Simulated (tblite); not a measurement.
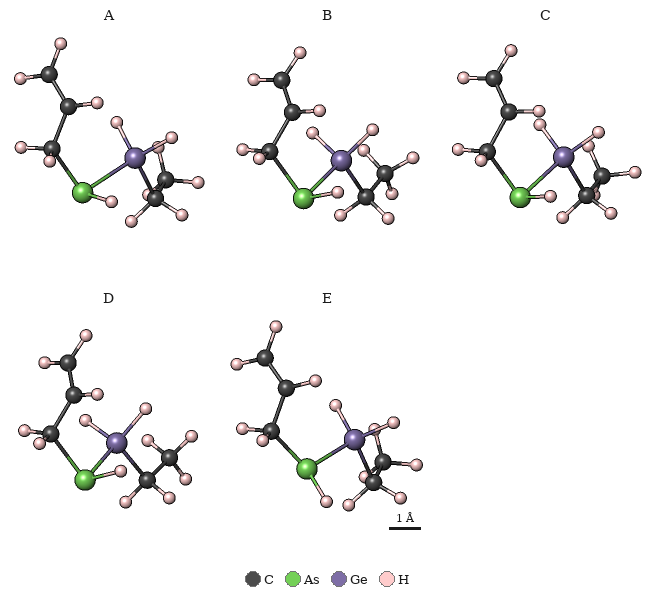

5 geometries from one relaxation of C₅H₁₃AsGe, in shuffled order. The picture is a ball-and-stick view, seen from a free direction.

Computed with GFN2-xTB geometry optimisation, gas phase in tblite 0.8.0. 

Order the frames from highest to lowest energy.

E, A, C, B, D. They are steps 0, 17, 50, 69, 152, at +1.492 eV, +0.289 eV, +0.161 eV, +0.045 eV relative to the last. After 152 geometry steps the energy has fallen by 1.492 eV. An H atom moves most after the best rigid fit: 1.30 Å. By element the largest moves are H 1.30 Å, C 0.73 Å, Ge 0.66 Å, As 0.46 Å. Some distances before and after: As–C 1.921 → 2.005 Å, As–H 1.575 → 1.509 Å, As–Ge 2.366 → 2.410 Å, C–H 1.131 → 1.093 Å. Bond angles that change, for instance: Ge–As–H 113.3° → 91.3°, C–As–H 113.3° → 94.4°, C–As–Ge 116.1° → 97.4°. Groups turn about C–C by about 55°, C–Ge by about 35°. Cost: 2.3 s on 1 thread of Arm Neoverse N1 (shared host).
